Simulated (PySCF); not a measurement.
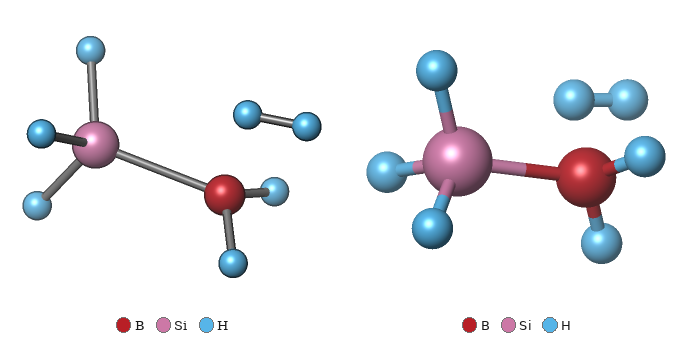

Simulated data, not a measurement (program: PySCF).

Two views of one molecule.

Geometry: start.

Count the atoms of each element.

Answer. BH₇Si, 9 atoms: 1 boron, 7 hydrogen and 1 silicon. Judged by distances it falls into 2 fragments: BH5Si, H2.

Count the bonded pairs by element.

Answer. 3 Si–H, 2 B–H, 1 B–Si, 1 H–H. Sticks follow a distance rule.

The PBE0-D4/def2-SVP run behind this (9 atoms in its input) took 1.9 min (wall time) on 4 threads of AMD EPYC. The host was shared with other jobs, which can slow a run.
